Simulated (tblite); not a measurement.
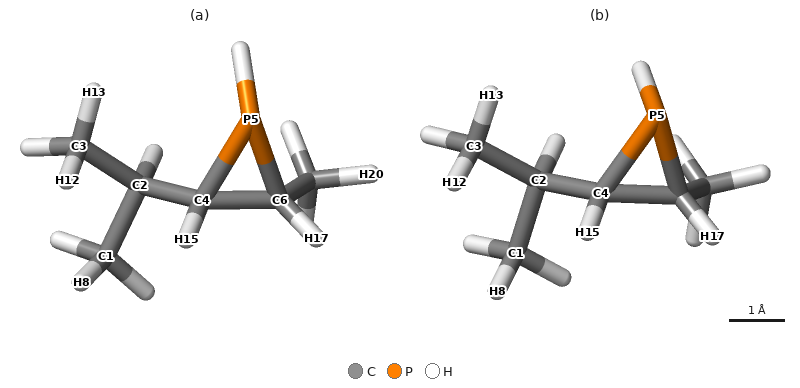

The structure of C6H13P before (left) and after (right) a relaxation, at one scale.

Style: stick. Shown from a free direction.

Level of theory: GFN2-xTB geometry optimisation, gas phase in tblite 0.8.0. 

What changed between the two?

An H atom moves most after the best rigid fit: 0.43 Å. By element the largest moves are H 0.43 Å, C 0.22 Å, P 0.17 Å. Some distances before and after: H–P 1.465 → 1.401 Å, C–H 1.127 → 1.088 Å, C–C 1.470 → 1.505 Å, C–C 1.488 → 1.513 Å. Bond angles that change, for instance: C–P–H 116.6° → 94.1°, C–P–H 116.4° → 94.1°, P–C–C 113.8° → 121.4°. After 101 geometry steps the energy has fallen by 95.3 kJ/mol. Cost: 0.56 s on 1 thread of Arm Neoverse V2, on a shared host.
